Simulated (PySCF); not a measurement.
Geometry relaxation of C$_{7}$H$_{3}$CuF$_{6}$O$_{2}$ (part 1 of 2)

- system: C$_{7}$H$_{3}$CuF$_{6}$O$_{2}$ (Cu(hfac)(C2H2))
- method: PBE0-D3(BJ)/def2-SVP geometry optimisation, gas phase (PySCF 2.14.0)

It belongs to a series of runs on one base structure; here: donor: vtms to C2H2.

Figures and captions count atoms from 1; PySCF's output counts them from 0.

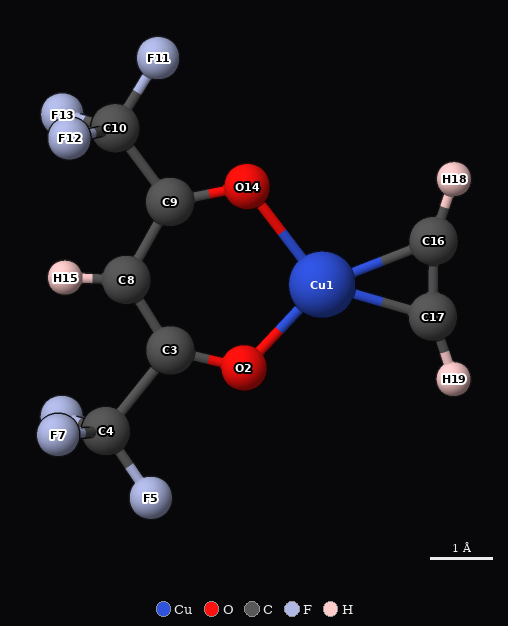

Fig. 1: The starting structure (ball-and-stick view, seen at a tilt; atoms are numbered from 1 in the order of the input). Sticks mark near contacts.

## Input
```
{"job": {"xc": "PBE0", "basis": "def2-SVP", "d3": "d3bj", "grid": 1, "maxiter": 40, "shake": 0.03, "kind": "geom"}, "charge": 0, "multiplicity": 1}
Cu    -0.909610    -1.678050     0.159680
O      0.873500    -1.329420    -0.257800
C      1.260120    -0.150480    -0.325400
C      2.924690     0.017030    -0.621910
F      3.399810    -1.174080    -0.912740
F      3.469330     0.571210     0.417550
F      3.060010     0.810030    -1.662930
C      0.692300     1.077260    -0.119360
C     -0.718190     1.155510     0.257320
C     -1.254540     2.570360     0.401660
F     -2.564430     2.595920     0.713320
F     -1.075840     3.295710    -0.732780
F     -0.669370     3.264600     1.307440
O     -1.600820     0.232800     0.369780
H      1.190300     1.947090    -0.191140
C     -2.459660    -2.832480     0.445070
C     -1.438440    -3.486970     0.168090
H     -3.476940    -2.562730     0.667650
H     -0.764990    -4.329860     0.001090
```

The first line tells a small driver script what to run in PySCF; the rest is the geometry in Å.

Run on 2 CPU threads, shared host.

Run as:
```bash
OMP_NUM_THREADS=2 python <driver script> task.json out
```

## What the program printed
```
step   0  E = -2656.28309975  max force = 0.109736
step   1  E = -2656.31393344  max force = 0.021509
step   2  E = -2656.31548558  max force = 0.018249
step   3  E = -2656.31859838  max force = 0.010703
step   4  E = -2656.31919463  max force = 0.004778
step   5  E = -2656.31943131  max force = 0.003463
step   6  E = -2656.31948118  max force = 0.001866
step   7  E = -2656.31952725  max force = 0.000631
step   8  E = -2656.31955743  max force = 0.000988
step   9  E = -2656.31957778  max force = 0.001458
step  10  E = -2656.31958853  max force = 0.001564
step  11  E = -2656.31961418  max force = 0.001123
step  12  E = -2656.31966599  max force = 0.001232
step  13  E = -2656.31974591  max force = 0.001367
step  14  E = -2656.31984383  max force = 0.001293
step  15  E = -2656.31998726  max force = 0.004204
step  16  E = -2656.32016524  max force = 0.001737
step  17  E = -2656.32039216  max force = 0.001853
step  18  E = -2656.32080767  max force = 0.001413
step  19  E = -2656.32088080  max force = 0.001689
step  20  E = -2656.32102236  max force = 0.001462
step  21  E = -2656.32117202  max force = 0.002680
step  22  E = -2656.32133511  max force = 0.002680
step  23  E = -2656.32163365  max force = 0.002297
step  24  E = -2656.32167121  max force = 0.002926
step  25  E = -2656.32196977  max force = 0.001680
step  26  E = -2656.32202103  max force = 0.001197
step  27  E = -2656.32205081  max force = 0.000827
step  28  E = -2656.32206205  max force = 0.000950
step  29  E = -2656.32206109  max force = 0.000702
step  30  E = -2656.32206335  max force = 0.000634
step  31  E = -2656.32206961  max force = 0.000467
step  32  E = -2656.32207789  max force = 0.000722
step  33  E = -2656.32208706  max force = 0.000625
step  34  E = -2656.32209579  max force = 0.000417
optimisation converged
```

## Trajectory as extended XYZ (Å, eV, eV/Å), 12 of the 35 frames kept, from step=0 to step=34
```
19
Properties=species:S:1:pos:R:3:forces:R:3 step=0 energy=-72281.14481
Cu   -0.9096   -1.6781    0.1597   -1.0905   0.9981   0.1977
O     0.8735   -1.3294   -0.2578    0.1326   0.1322  -0.1625
C     1.2601   -0.1505   -0.3254    4.6070   0.0461  -0.3598
C     2.9247    0.0170   -0.6219   -4.7992  -1.0371  -0.4428
F     3.3998   -1.1741   -0.9127    0.7866  -0.0178   0.3140
F     3.4693    0.5712    0.4175    1.1695   0.1050   0.8113
F     3.0600    0.8100   -1.6629    0.6230   0.5246  -0.6191
C     0.6923    1.0773   -0.1194   -5.6429  -2.9762   1.3643
C    -0.7182    1.1555    0.2573    0.0377  -1.3259  -0.9969
C    -1.2545    2.5704    0.4017   -1.9716   0.9361  -1.1792
F    -2.5644    2.5959    0.7133    0.5100  -0.4311  -0.5704
F    -1.0758    3.2957   -0.7328   -0.3090  -0.9271  -0.0314
F    -0.6694    3.2646    1.3074    1.6308   0.7156   2.1335
O    -1.6008    0.2328    0.3698    2.3485   1.0608  -0.1257
H     1.1903    1.9471   -0.1911    2.1534   3.1846  -0.3635
C    -2.4597   -2.8325    0.4451    0.0328  -0.1351  -0.0890
C    -1.4384   -3.4870    0.1681    0.2249  -1.1770   0.0415
H    -3.4769   -2.5627    0.6676   -0.1932   0.1225   0.0766
H    -0.7650   -4.3299    0.0011   -0.2504   0.2014   0.0014
19
Properties=species:S:1:pos:R:3:forces:R:3 step=3 energy=-72282.11077
Cu   -0.9297   -1.6658    0.1540   -0.2584   0.2285  -0.0027
O     0.9242   -1.2722   -0.2455   -0.0675   0.1634   0.0370
C     1.3544   -0.0954   -0.3054   -0.3607  -0.1492   0.0163
C     2.8324    0.0192   -0.6418    0.5504  -0.0766  -0.1614
F     3.3623   -1.1664   -0.9054   -0.0193   0.1250  -0.0194
F     3.5013    0.5542    0.3809    0.0263   0.0727   0.0147
F     3.0135    0.8059   -1.7066    0.0280  -0.0212   0.0567
C     0.6649    1.1072   -0.1041    0.2642   0.0564  -0.0854
C    -0.7019    1.1538    0.1952    0.0231   0.4596   0.1445
C    -1.2637    2.5764    0.4152   -0.2498  -0.0417  -0.2415
F    -2.5527    2.5548    0.7086   -0.0349  -0.0932   0.0340
F    -1.1059    3.3125   -0.6901    0.0651  -0.0405   0.0459
F    -0.6227    3.1901    1.4052    0.1197   0.0290   0.1137
O    -1.5162    0.2178    0.3198    0.0606  -0.2224   0.0020
H     1.2200    2.0537   -0.1935   -0.1992  -0.3417   0.0376
C    -2.4697   -2.8522    0.4298    0.0085  -0.0800  -0.0645
C    -1.4663   -3.5490    0.1893   -0.0131  -0.0980   0.0922
H    -3.4882   -2.5477    0.6356    0.0393   0.0444   0.0176
H    -0.8189   -4.4033    0.0433    0.0176  -0.0143  -0.0374
19
Properties=species:S:1:pos:R:3:forces:R:3 step=6 energy=-72282.13480
Cu   -0.9536   -1.6537    0.1501   -0.0588   0.0201  -0.0176
O     0.9096   -1.2605   -0.2710    0.0575  -0.0212  -0.0160
C     1.3583   -0.0940   -0.3240   -0.0960  -0.0123   0.0328
C     2.8558    0.0267   -0.6539    0.0345   0.0141   0.0101
F     3.3887   -1.1513   -0.9259    0.0086  -0.0048  -0.0072
F     3.5118    0.5583    0.3807    0.0010  -0.0058  -0.0201
F     3.0423    0.8270   -1.7055    0.0096  -0.0011  -0.0021
C     0.6756    1.1098   -0.1075   -0.0170   0.0528  -0.0008
C    -0.6883    1.1654    0.2109   -0.0200  -0.0152  -0.0066
C    -1.2885    2.5686    0.4231    0.0455   0.0469   0.0294
F    -2.5766    2.5076    0.7093   -0.0250  -0.0386  -0.0009
F    -1.1363    3.3128   -0.6732    0.0167  -0.0016  -0.0464
F    -0.6665    3.1957    1.4242    0.0101  -0.0301   0.0109
O    -1.4919    0.2169    0.3446    0.0063  -0.0077   0.0246
H     1.2293    2.0441   -0.1937    0.0036   0.0208  -0.0006
C    -2.4699   -2.8655    0.4375   -0.0018  -0.0384  -0.0299
C    -1.4679   -3.5577    0.1810    0.0118   0.0075   0.0459
H    -3.4804   -2.5539    0.6684    0.0082   0.0093   0.0121
H    -0.8143   -4.4030    0.0095    0.0050   0.0052  -0.0176
19
Properties=species:S:1:pos:R:3:forces:R:3 step=9 energy=-72282.13742
Cu   -0.9557   -1.6574    0.1473    0.0750  -0.0292  -0.0007
O     0.9102   -1.2396   -0.2947   -0.0660  -0.0238   0.0232
C     1.3417   -0.0674   -0.3356    0.0581   0.0416  -0.0204
C     2.8387    0.0731   -0.6765   -0.0227  -0.0028  -0.0068
F     3.3792   -1.0975   -0.9664    0.0058   0.0024   0.0021
F     3.4997    0.5989    0.3568   -0.0013   0.0037   0.0147
F     3.0105    0.8860   -1.7210   -0.0080   0.0064  -0.0033
C     0.6472    1.1283   -0.1057    0.0115  -0.0267  -0.0086
C    -0.7127    1.1615    0.2278    0.0197  -0.0169  -0.0050
C    -1.3231    2.5574    0.4428   -0.0281   0.0068   0.0059
F    -2.6214    2.4845    0.6799    0.0079   0.0076  -0.0069
F    -1.1333    3.3212   -0.6352   -0.0034   0.0005   0.0128
F    -0.7383    3.1647    1.4775   -0.0129   0.0000  -0.0114
O    -1.5000    0.2015    0.3786   -0.0233   0.0226   0.0011
H     1.1863    2.0714   -0.1959   -0.0042  -0.0088  -0.0046
C    -2.4101   -2.9477    0.4500   -0.0041   0.0324   0.0233
C    -1.3771   -3.5836    0.1743   -0.0031   0.0117  -0.0217
H    -3.4239   -2.6765    0.7141   -0.0054  -0.0250  -0.0035
H    -0.6807   -4.3853   -0.0333    0.0044  -0.0027   0.0098
19
Properties=species:S:1:pos:R:3:forces:R:3 step=12 energy=-72282.13982
Cu   -0.8859   -1.6908    0.1805   -0.0089   0.0005   0.0444
O     0.9493   -1.2032   -0.2953    0.0408   0.0558  -0.0085
C     1.3271   -0.0123   -0.3659   -0.0454  -0.0535   0.0234
C     2.8120    0.1994   -0.7128    0.0080  -0.0348  -0.0195
F     3.4103   -0.9430   -1.0042   -0.0074   0.0275   0.0031
F     3.4476    0.7565    0.3203    0.0006  -0.0073  -0.0148
F     2.9396    1.0211   -1.7573    0.0077  -0.0093   0.0140
C     0.5785    1.1516   -0.1524   -0.0237   0.0374  -0.0216
C    -0.7735    1.1339    0.2135   -0.0221   0.0316   0.0034
C    -1.4354    2.5081    0.4349    0.0053  -0.0355  -0.0633
F    -2.7419    2.3913    0.5927   -0.0110   0.0033   0.0008
F    -1.2066    3.3169   -0.6024   -0.0026  -0.0080  -0.0027
F    -0.9294    3.0934    1.5205    0.0246   0.0221   0.0589
O    -1.5171    0.1464    0.4038    0.0254  -0.0304  -0.0119
H     1.0696    2.1157   -0.2803   -0.0043   0.0094   0.0016
C    -2.2461   -3.0813    0.5298    0.0259   0.0423   0.0249
C    -1.1706   -3.6326    0.2343   -0.0041  -0.0449  -0.0538
H    -3.2734   -2.9026    0.8184   -0.0061  -0.0014  -0.0046
H    -0.4166   -4.3749    0.0065   -0.0028  -0.0048   0.0261
19
Properties=species:S:1:pos:R:3:forces:R:3 step=15 energy=-72282.14857
Cu   -0.5617   -1.7813    0.3990   -0.0400  -0.0154  -0.0073
O     1.1167   -1.0237   -0.2358    0.0106  -0.0148   0.0124
C     1.2520    0.1876   -0.5109    0.0282   0.0626  -0.1079
C     2.6708    0.5961   -0.9456   -0.0239   0.1316   0.0589
F     3.4074   -0.4564   -1.2433    0.0419  -0.1274  -0.0565
F     3.2704    1.2570    0.0478    0.0055   0.0085   0.0202
F     2.6385    1.4031   -2.0074   -0.0235   0.0234  -0.0159
C     0.3037    1.2179   -0.4278    0.0102  -0.0667  -0.0084
C    -0.9758    1.0128    0.1042    0.1513   0.0288   0.0620
C    -1.8098    2.2714    0.3994    0.0200   0.0206   0.1988
F    -3.1061    2.0294    0.3009   -0.0548  -0.0135  -0.0739
F    -1.5053    3.2799   -0.4184   -0.0133  -0.0367   0.0335
F    -1.5585    2.6716    1.6545   -0.0159  -0.0442  -0.2162
O    -1.5020   -0.0658    0.4590   -0.0877   0.0390   0.0529
H     0.5907    2.2244   -0.7283    0.0237  -0.0208   0.0304
C    -1.6028   -3.3541    0.9430   -0.0071  -0.1577  -0.0407
C    -0.4644   -3.7374    0.6137   -0.0306   0.0969   0.0479
H    -2.6347   -3.3946    1.2688    0.0043   0.0785   0.0167
H     0.4083   -4.3444    0.4117    0.0012   0.0073  -0.0070
```

The PBE0-D3(BJ)/def2-SVP geometry optimisation behind this (19 atoms in its input) took 14 min of wall time on 2 threads of Intel Xeon 6975P-C, with a peak memory of 2.2 GiB. The machine was shared with other jobs.
